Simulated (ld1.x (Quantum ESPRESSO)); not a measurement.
# A PAW potential for I, from input to tests

Task: generate the file, and judge it by its errors in other configurations, its logarithmic derivatives, its ghosts and its cutoff.

Program: ld1.x (Quantum ESPRESSO) 7.5. Reference atom: PBEsol, scalar-relativistic, spherical and spin-unpolarised. All values are calculated.

## 1. The design

The settings as typed:

```json
{"element": "iodine (I, Z = 53)", "type": "PAW", "frozen core": "[Ar] 3d10", "valence charge": "25", "reference configuration": "4s2 4p6 4d10 5s2 5p5", "partial waves": "4s (bound): rcut 0.95, rcutus 1.05 bohr; 5s (bound): rcut 0.95, rcutus 1.05 bohr; 4p (bound): rcut 1.05, rcutus 1.10 bohr; 5p (bound): rcut 1.05, rcutus 1.10 bohr; 4d (bound): rcut 1.40, rcutus 1.60 bohr; 4d channel at 0.3 Ry: rcut 1.40, rcutus 1.60 bohr", "local potential": "all-electron potential smoothed inside 0.85 bohr (lloc = -1)", "core correction": "Bessel-smoothed model core inside 0.85 bohr", "augmentation charge": "BESSEL, radius 0.95 bohr"}
```

## 2. The generation run

Input file I.in:

```
 &input
   title='I', zed=53., rel=1, dft='PBESOL', iswitch=3,
   config='[Kr] 4d10 5s2 5p5',
   nld=3, rlderiv=1.75, eminld=-15.0, emaxld=5.0, deld=0.04
 /
 &inputp
   pseudotype=3, lpaw=.true., tm=.true., lloc=-1, rcloc=0.85,
   nlcc=.true., new_core_ps=.true., rcore=0.85,
   which_augfun='BESSEL', rmatch_augfun=0.95,
   file_pseudopw='I.UPF', file_wfcaegen='ae.wfc', file_wfcncgen='nc.wfc', file_beta='beta', file_chi='chi', file_wfcusgen='us.wfc'
 /
6
4S  1  0   2.00   0.00  0.95  1.05  0.0
5S  2  0   2.00   0.00  0.95  1.05  0.0
4P  2  1   6.00   0.00  1.05  1.10  0.0
5P  3  1   5.00   0.00  1.05  1.10  0.0
4D  3  2  10.00   0.00  1.40  1.60  0.0
4D  3  2   0.00   0.30  1.40  1.60  0.0
 &test
   configts(1)='4s2 4p6 4d10 5s2 5p5'
 /
```

The run is started by

```sh
ld1.x < I.in > I.out
```

Output in I.out (without the banner and most projector matrices):

```text
     Program LD1 v.7.5
     --------------------------- All-electron run ----------------------------

     I
     scalar relativistic calculation

     atomic number is 53.00
     dft =PBESOL   lsd =0 sic =0 latt =0  beta=0.20 tr2=1.0E-14
     Exchange-correlation= PBESOL
                           (   1   4  10   8   0   0   0)
     mesh =1247 r(mesh) =  99.95380 a.u. xmin = -7.00 dx = 0.01250
     1 Ry =  13.60569312 eV, c = 137.03599908

     n l     nl                  e(Ry)          e(Ha)          e(eV)
     1 0     1S 1( 2.00)     -2423.1522     -1211.5761    -32968.6655
     2 0     2S 1( 2.00)      -374.4034      -187.2017     -5094.0174
     2 1     2P 1( 6.00)      -336.0910      -168.0455     -4572.7508
     3 0     3S 1( 2.00)       -75.5480       -37.7740     -1027.8832
     3 1     3P 1( 6.00)       -63.1349       -31.5674      -858.9936
     4 0     4S 1( 2.00)       -13.2540        -6.6270      -180.3301
     4 1     4P 1( 6.00)        -9.3621        -4.6811      -127.3785
     3 2     3D 1(10.00)       -44.5332       -22.2666      -605.9049
     4 2     4D 1(10.00)        -3.6904        -1.8452       -50.2098
     5 0     5S 1( 2.00)        -1.2824        -0.6412       -17.4481
     5 1     5P 1( 5.00)        -0.5217        -0.2608        -7.0974

     final scf error:  6.9E-15 reached in  24 iterations

     Etot =  -14226.855743 Ry,   -7113.427871 Ha, -193566.233338 eV

     Ekin =   14932.528507 Ry,    7466.264254 Ha,  203167.400422 eV
     Encl =  -34430.723132 Ry,  -17215.361566 Ha, -468453.852935 eV
     Eh   =    5627.370299 Ry,    2813.685150 Ha,   76564.273384 eV
     Exc  =    -356.031418 Ry,    -178.015709 Ha,   -4844.054210 eV

     normalization and overlap integrals

     s(1S/1S) =  1.000000  <r> =   0.0272  <r2> =    0.0010  r(max) =   0.0175
     s(2S/2S) =  1.000000  <r> =   0.1172  <r2> =    0.0162  r(max) =   0.0995
     s(2P/2P) =  1.000000  <r> =   0.1025  <r2> =    0.0128  r(max) =   0.0794
     s(3S/3S) =  1.000000  <r> =   0.3143  <r2> =    0.1129  r(max) =   0.2843
     s(3P/3P) =  1.000000  <r> =   0.3123  <r2> =    0.1131  r(max) =   0.2807
     s(4S/4S) =  1.000000  <r> =   0.7401  <r2> =    0.6189  r(max) =   0.6820
     s(4P/4P) =  1.000000  <r> =   0.7922  <r2> =    0.7153  r(max) =   0.7169
     s(3D/3D) =  1.000000  <r> =   0.2887  <r2> =    0.0986  r(max) =   0.2327
     s(4D/4D) =  1.000000  <r> =   0.9219  <r2> =    0.9959  r(max) =   0.7825
     s(5S/5S) =  1.000000  <r> =   1.9635  <r2> =    4.3733  r(max) =   1.6984
     s(5P/5P) =  1.000000  <r> =   2.4695  <r2> =    7.0537  r(max) =   2.0233

     ------------------------ End of All-electron run ------------------------

     --------------------- Generating PAW atomic setup --------------------

      Generating local potential from pseudized AE potential:
      Matching radius rcloc =   0.8500

      Local pseudo, rcloc= 0.843 Estimated cut-off energy=    34.70 Ry

      Computing core charge for nlcc:

       r > 0.85 : true rho core
      Core charge pseudized with two Bessel functions
      Integrated core pseudo-charge :   1.52
      Wfc-us  4S rcutus= 1.056  Estimated cut-off energy=    48.02 Ry
      Wfc-us  5S rcutus= 1.056  Estimated cut-off energy=    93.10 Ry
      Wfc-us  4P rcutus= 1.110  Estimated cut-off energy=    68.05 Ry
      Wfc-us  5P rcutus= 1.110  Estimated cut-off energy=   120.60 Ry
      Wfc-us  4D rcutus= 1.616  Estimated cut-off energy=    46.84 Ry
      Wfc-us  4D rcutus= 1.616  Estimated cut-off energy=    82.77 Ry

     Required augmentation: BESSEL   radius:    0.950000
     Suggested rho cutoff for augmentation: 108.70 Ry

     Estimated PAW energy = -897.005743 Ryd

     The PAW screened D coefficients
    51.72594    20.16843     0.00000     0.00000     0.00000     0.00000
    20.16843     8.05946     0.00000     0.00000     0.00000     0.00000
     0.00000     0.00000    11.40397     5.36213     0.00000     0.00000
     0.00000     0.00000     5.36213     2.20304     0.00000     0.00000
     0.00000     0.00000     0.00000     0.00000    -2.21824     2.56086
     0.00000     0.00000     0.00000     0.00000     2.56086     3.55379

     The PAW descreened D coefficients (US)
    14.01066     5.64574     0.00000     0.00000     0.00000     0.00000
     5.64574     2.22141     0.00000     0.00000     0.00000     0.00000
     0.00000     0.00000     4.84484     0.22331     0.00000     0.00000
     0.00000     0.00000     0.22331    -0.62758     0.00000     0.00000
     0.00000     0.00000     0.00000     0.00000    26.29362    -8.29166
     0.00000     0.00000     0.00000     0.00000    -8.29166   -48.94216

     ------------------- End of pseudopotential generation -------------------

     [... the all-electron block is printed once more ...]


     Computing logarithmic derivative in   1.75238
     Computing logarithmic derivative in   1.75238
     Computing the partial wave expansion
     R is outside the sphere for l=    0 j= 0.00
     R is outside the sphere for l=    0 j= 0.00
     R is outside the sphere for l=    1 j= 0.00
     R is outside the sphere for l=    1 j= 0.00
     R is outside the sphere for l=    2 j= 0.00
     R is outside the sphere for l=    2 j= 0.00

     ---------------------- Testing the pseudopotential ----------------------

     I
     scalar relativistic calculation

     atomic number is 53.00   valence charge is 25.00
     dft = SLA  PW   PSX  PSC   lsd =0 sic =0 latt =0  beta=0.20 tr2=1.0E-14
     mesh =1247 r(mesh) =  99.95380 xmin = -7.00 dx = 0.01250

     n l     nl             e AE (Ry)        e PS (Ry)    De AE-PS (Ry)
     1 0     4S   1( 2.00)      -13.25402      -13.25379       -0.00022
     2 1     4P   1( 6.00)       -9.36215       -9.36204       -0.00011
     3 2     4D   1(10.00)       -3.69035       -3.69008       -0.00027
     2 0     5S   1( 2.00)       -1.28241       -1.28230       -0.00011
     3 1     5P   1( 5.00)       -0.52165       -0.52159       -0.00006

     eps = 2.0E-15  iter = 22

     Etot =  -14226.855743 Ry,   -7113.427871 Ha, -193566.233338 eV
     Etotps =  -897.005400 Ry,    -448.502700 Ha,  -12204.380196 eV

     Ekin =     763.494915 Ry,     381.747458 Ha,   10387.877518 eV
     Encl =   -1790.067347 Ry,    -895.033674 Ha,  -24355.106995 eV
     Ehrt =     485.598973 Ry,     242.799486 Ha,    6606.910602 eV
     Ecxc =    -356.031940 Ry,    -178.015970 Ha,   -4844.061320 eV
     (Ecc =      -2.807152 Ry,      -1.403576 Ha,     -38.193243 eV)

     ---------------------- End of pseudopotential test ----------------------
```

It took 2.5 s on 1 thread of Neoverse-V2, shared host. This counts the later configuration tests of the new file too.

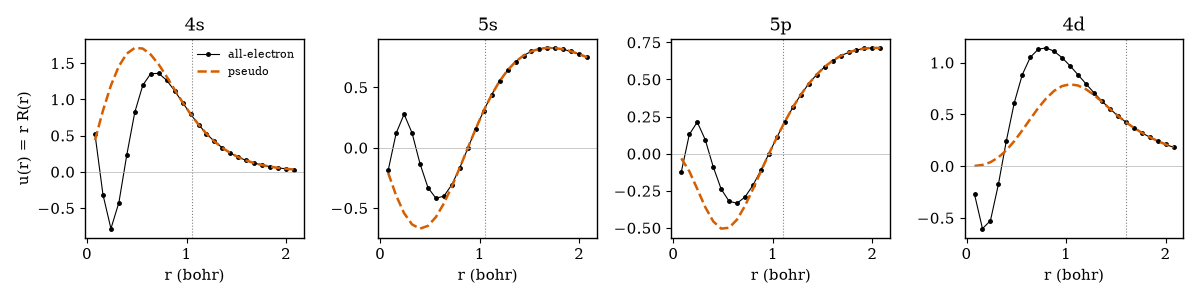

Bound waves of the atom and their pseudo partners (4s, 5s, 5p, 4d), with the matching radii dotted. The curves join 26 sampled radii, too few to resolve the innermost nodes.

## 3. Configuration tests

Input file I.test.in:

```
 &input
   title='I', zed=53., rel=1, dft='PBESOL', iswitch=2,
   config='[Kr] 4d10 5s2 5p5'
 /
 &test
   file_pseudo='I.UPF', nconf=8,
   configts(1)='4s2 4p6 4d10 5s2 5p5',
   configts(2)='4s2 4p6 4d10 5s2 5p4',
   configts(3)='4s2 4p6 4d10 5s2 5p3',
   configts(4)='4s2 4p6 4d10 5s2 5p2',
   configts(5)='4s2 4p6 4d10 5s2 5p4.5',
   configts(6)='4s2 4p6 4d10 5s2 5p5.3',
   configts(7)='4s2 4p6 4d9 5s2 5p6',
   configts(8)='4s2 4p5 4d10 5s2 5p5'
 /
```

The run is started by

```sh
ld1.x < I.test.in > I.test.out
```

I.test.out, the pseudopotential blocks:

```text
     ---------------------- Testing the pseudopotential ----------------------

     I
     scalar relativistic calculation

     atomic number is 53.00   valence charge is 25.00
     dft =SLA  PW   PSX  PSC   lsd =0 sic =0 latt =0  beta=0.20 tr2=1.0E-14
     mesh =1247 r(mesh) =  99.95380 xmin = -7.00 dx = 0.01250

     n l     nl             e AE (Ry)        e PS (Ry)    De AE-PS (Ry)
     1 0     4S   1( 2.00)      -13.25402      -13.25379       -0.00022
     2 1     4P   1( 6.00)       -9.36215       -9.36204       -0.00011
     3 2     4D   1(10.00)       -3.69035       -3.69008       -0.00027
     2 0     5S   1( 2.00)       -1.28241       -1.28230       -0.00011
     3 1     5P   1( 5.00)       -0.52165       -0.52159       -0.00006

     eps = 5.7E-15  iter = 66

     Etot =  -14226.855743 Ry,   -7113.427871 Ha, -193566.233339 eV
     Etotps =  -897.005399 Ry,    -448.502699 Ha,  -12204.380187 eV

     Ekin =     763.494911 Ry,     381.747455 Ha,   10387.877454 eV
     Encl =   -1790.067340 Ry,    -895.033670 Ha,  -24355.106902 eV
     Ehrt =     485.598971 Ry,     242.799485 Ha,    6606.910577 eV
     Ecxc =    -356.031940 Ry,    -178.015970 Ha,   -4844.061316 eV
     (Ecc =      -2.807152 Ry,      -1.403576 Ha,     -38.193243 eV)

     ---------------------- End of pseudopotential test ----------------------

     ---------------------- Testing the pseudopotential ----------------------

     I
     scalar relativistic calculation

     atomic number is 53.00   valence charge is 25.00
     dft =SLA  PW   PSX  PSC   lsd =0 sic =0 latt =0  beta=0.20 tr2=1.0E-14
     mesh =1247 r(mesh) =  99.95380 xmin = -7.00 dx = 0.01250

     n l     nl             e AE (Ry)        e PS (Ry)    De AE-PS (Ry)
     1 0     4S   1( 2.00)      -13.95803      -13.95363       -0.00440
     2 1     4P   1( 6.00)      -10.06570      -10.06161       -0.00409
     3 2     4D   1(10.00)       -4.39184       -4.38921       -0.00263
     2 0     5S   1( 2.00)       -1.93353       -1.93322       -0.00032
     3 1     5P   1( 4.00)       -1.13018       -1.13000       -0.00019

     eps = 3.7E-15  iter = 21

     Etot =  -14226.036179 Ry,   -7113.018090 Ha, -193555.082609 eV
     Etotps =  -896.185716 Ry,    -448.092858 Ha,  -12193.227834 eV
     dEtot_ae =       0.819563 Ry
     dEtot_ps =       0.819683 Ry,   Delta E=      -0.000119 Ry

     Ekin =     763.047364 Ry,     381.523682 Ha,   10381.788273 eV
     Encl =   -1772.567726 Ry,    -886.283863 Ha,  -24117.012521 eV
     Ehrt =     468.795716 Ry,     234.397858 Ha,    6378.290656 eV
     Ecxc =    -355.461070 Ry,    -177.730535 Ha,   -4836.294241 eV
     (Ecc =      -2.807152 Ry,      -1.403576 Ha,     -38.193243 eV)

     ---------------------- End of pseudopotential test ----------------------

     ---------------------- Testing the pseudopotential ----------------------

     I
     scalar relativistic calculation

     atomic number is 53.00   valence charge is 25.00
     dft =SLA  PW   PSX  PSC   lsd =0 sic =0 latt =0  beta=0.20 tr2=1.0E-14
     mesh =1247 r(mesh) =  99.95380 xmin = -7.00 dx = 0.01250

     n l     nl             e AE (Ry)        e PS (Ry)    De AE-PS (Ry)
     1 0     4S   1( 2.00)      -14.75522      -14.74337       -0.01185  !
     2 1     4P   1( 6.00)      -10.86195      -10.85074       -0.01120  !
     3 2     4D   1(10.00)       -5.18416       -5.17726       -0.00691  !
     2 0     5S   1( 2.00)       -2.65186       -2.65101       -0.00085
     3 1     5P   1( 3.00)       -1.80279       -1.80221       -0.00059

     eps = 8.5E-15  iter = 31

     Etot =  -14224.574753 Ry,   -7112.287377 Ha, -193535.198896 eV
     Etotps =  -894.724231 Ry,    -447.362116 Ha,  -12173.343320 eV
     dEtot_ae =       2.280989 Ry
     dEtot_ps =       2.281168 Ry,   Delta E=      -0.000178 Ry

     Ekin =     762.208114 Ry,     381.104057 Ha,   10370.369693 eV
     Encl =   -1752.725280 Ry,    -876.362640 Ha,  -23847.042285 eV
     Ehrt =     450.611300 Ry,     225.305650 Ha,    6130.879065 eV
     Ecxc =    -354.818365 Ry,    -177.409183 Ha,   -4827.549793 eV
     (Ecc =      -2.807152 Ry,      -1.403576 Ha,     -38.193243 eV)

     ---------------------- End of pseudopotential test ----------------------

     ---------------------- Testing the pseudopotential ----------------------

     I
     scalar relativistic calculation

     atomic number is 53.00   valence charge is 25.00
     dft =SLA  PW   PSX  PSC   lsd =0 sic =0 latt =0  beta=0.20 tr2=1.0E-14
     mesh =1247 r(mesh) =  99.95380 xmin = -7.00 dx = 0.01250

     n l     nl             e AE (Ry)        e PS (Ry)    De AE-PS (Ry)
     1 0     4S   1( 2.00)      -15.62987      -15.60782       -0.02206  !
     2 1     4P   1( 6.00)      -11.73508      -11.71409       -0.02099  !
     3 2     4D   1(10.00)       -6.05132       -6.03844       -0.01288  !
     2 0     5S   1( 2.00)       -3.42221       -3.42037       -0.00184
     3 1     5P   1( 2.00)       -2.52540       -2.52399       -0.00141

     eps = 9.3E-15  iter = 62

     Etot =  -14222.414945 Ry,   -7111.207473 Ha, -193505.813214 eV
     Etotps =  -892.564785 Ry,    -446.282392 Ha,  -12143.962553 eV
     dEtot_ae =       4.440797 Ry
     dEtot_ps =       4.440614 Ry,   Delta E=       0.000183 Ry

     Ekin =     760.865461 Ry,     380.432731 Ha,   10352.101972 eV
     Encl =   -1730.830672 Ry,    -865.415336 Ha,  -23549.150968 eV
     Ehrt =     431.527761 Ry,     215.763881 Ha,    5871.234292 eV
     Ecxc =    -354.127335 Ry,    -177.063668 Ha,   -4818.147849 eV
     (Ecc =      -2.807152 Ry,      -1.403576 Ha,     -38.193243 eV)

     ---------------------- End of pseudopotential test ----------------------

     ---------------------- Testing the pseudopotential ----------------------

     I
     scalar relativistic calculation

     atomic number is 53.00   valence charge is 25.00
     dft =SLA  PW   PSX  PSC   lsd =0 sic =0 latt =0  beta=0.20 tr2=1.0E-14
     mesh =1247 r(mesh) =  99.95380 xmin = -7.00 dx = 0.01250

     n l     nl             e AE (Ry)        e PS (Ry)    De AE-PS (Ry)
     1 0     4S   1( 2.00)      -13.59300      -13.59111       -0.00189
     2 1     4P   1( 6.00)       -9.70096       -9.69926       -0.00170
     3 2     4D   1(10.00)       -4.02834       -4.02713       -0.00121
     2 0     5S   1( 2.00)       -1.59827       -1.59808       -0.00018
     3 1     5P   1( 4.50)       -0.81673       -0.81663       -0.00010

     eps = 7.8E-15  iter = 23

     Etot =  -14226.522065 Ry,   -7113.261033 Ha, -193561.693427 eV
     Etotps =  -896.671671 Ry,    -448.335836 Ha,  -12199.839590 eV
     dEtot_ae =       0.333677 Ry
     dEtot_ps =       0.333728 Ry,   Delta E=      -0.000050 Ry

     Ekin =     763.314338 Ry,     381.657169 Ha,   10385.420640 eV
     Encl =   -1781.639949 Ry,    -890.819974 Ha,  -24240.446396 eV
     Ehrt =     477.411379 Ry,     238.705689 Ha,    6495.512714 eV
     Ecxc =    -355.757439 Ry,    -177.878720 Ha,   -4840.326548 eV
     (Ecc =      -2.807152 Ry,      -1.403576 Ha,     -38.193243 eV)

     ---------------------- End of pseudopotential test ----------------------

     ---------------------- Testing the pseudopotential ----------------------

     I
     scalar relativistic calculation

     atomic number is 53.00   valence charge is 25.00
     dft =SLA  PW   PSX  PSC   lsd =0 sic =0 latt =0  beta=0.20 tr2=1.0E-14
     mesh =1247 r(mesh) =  99.95380 xmin = -7.00 dx = 0.01250

     n l     nl             e AE (Ry)        e PS (Ry)    De AE-PS (Ry)
     1 0     4S   1( 2.00)      -13.06488      -13.06527        0.00039
     2 1     4P   1( 6.00)       -9.17306       -9.17354        0.00048
     3 2     4D   1(10.00)       -3.50157       -3.50164        0.00007
     2 0     5S   1( 2.00)       -1.10389       -1.10380       -0.00009
     3 1     5P   1( 5.30)       -0.35491       -0.35487       -0.00004

     eps = 3.9E-15  iter =138

     Etot =  -14226.986977 Ry,   -7113.493489 Ha, -193568.018880 eV
     Etotps =  -897.136659 Ry,    -448.568330 Ha,  -12206.166074 eV
     dEtot_ae =      -0.131235 Ry
     dEtot_ps =      -0.131260 Ry,   Delta E=       0.000025 Ry

     Ekin =     763.565408 Ry,     381.782704 Ha,   10388.836625 eV
     Encl =   -1794.772986 Ry,    -897.386493 Ha,  -24419.130474 eV
     Ehrt =     490.254679 Ry,     245.127339 Ha,    6670.254712 eV
     Ecxc =    -356.183760 Ry,    -178.091880 Ha,   -4846.126937 eV
     (Ecc =      -2.807152 Ry,      -1.403576 Ha,     -38.193243 eV)

     ---------------------- End of pseudopotential test ----------------------
```

2 tests gave no usable energy difference (4s2 4p6 4d9 5s2 5p6; 4s2 4p5 4d10 5s2 5p5); the test run stopped with "negative norm?".

The tests as a table, with energies relative to 4s2 4p6 4d10 5s2 5p5.

| valence configuration | charge | ΔE all-electron (eV) | error AE − PS (meV) |
| --- | --- | --- | --- |
| 4s2 4p6 4d10 5s2 5p4 | +1 | 11.151 | -1.6 |
| 4s2 4p6 4d10 5s2 5p3 | +2 | 31.034 | -2.4 |
| 4s2 4p6 4d10 5s2 5p2 | +3 | 60.420 | +2.5 |
| 4s2 4p6 4d10 5s2 5p4.5 | +0.5 | 4.540 | -0.7 |
| 4s2 4p6 4d10 5s2 5p5.3 | -0.3 | -1.786 | +0.3 |

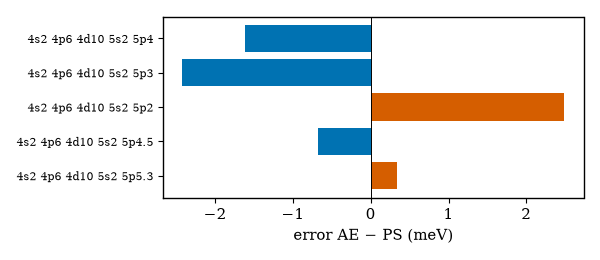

Error of the potential in each test configuration.

## 4. Logarithmic derivatives

Taken from the files of the generation run. The phase is arctan(r·u′/u) with u = r·R, unwrapped, with energies in Ry. A pole is an energy at which the radial function vanishes at the test radius. The pseudo phase is shifted by a multiple of π to meet the all-electron one at the reference energy. Levels narrower than the energy grid can be missing from the poles. Left out: d, where the overlap operator is not positive , so their phases aren't trusted. The last column is the largest difference on the grid between −1 and +1 Ry.

```tsv
channel	radius (bohr)	reference (Ry)	poles AE	poles PS	window around the reference with phases within 0.05 rad (Ry)	largest difference near zero (rad)
s	1.75	-1.28	-13.19, 4.61	-13.19, 4.11	below 4.5	0.001
p	1.75	-0.52	-9.22	-9.22	the whole range	0.000
```

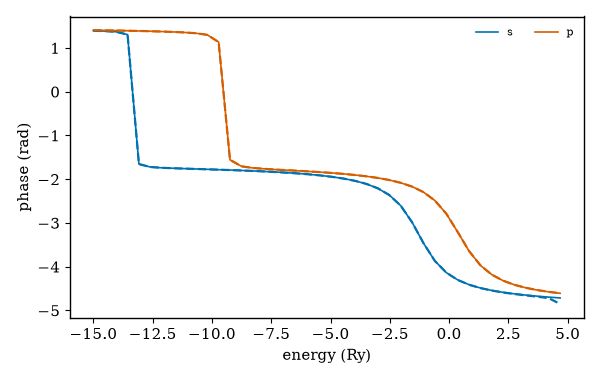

All-electron (solid) and pseudo (dashed) phases against energy.

## 5. Plane-wave convergence, by spherical Bessel functions

This step uses the generator's waves and projectors in a separate script. Basis: spherical Bessel functions vanishing at 20 bohr, q² up to the cutoff; potential fixed at the reference.

No cutoffs are read. The overlap operator is not positive in d (lowest eigenvalue -3.695), so the test is not defined there. The ghost test is not conclusive.

## 6. Results

| quantity | value |
| --- | --- |
| cutoffs | not determined |
| bound ghosts | not determined |
| largest test error (AE − PS) | +2.5 meV, for 4s2 4p6 4d10 5s2 5p2 (2 tests unsolved) |
| largest phase difference near zero energy, channels read | 0.001 rad |
| lowest eigenvalue of the overlap (Bessel basis) | -3.695 (d) |

In words: The overlap operator is not positive definite in d, so a plane-wave run would break down once the basis is large enough. The worst unpolarised test, 4s2 4p6 4d10 5s2 5p2, is off by 2.5 meV on 60.4 eV; by total energies transferability rates as very good where solved. The test run broke off, so later configurations gave nothing; the verdict rests on few tests. No cutoffs are read. Ghosts could not be judged. Near zero energy the phases of the channels with partial waves that could be evaluated agree within 0.001 rad. All of this concerns the isolated atom, not yet a solid.
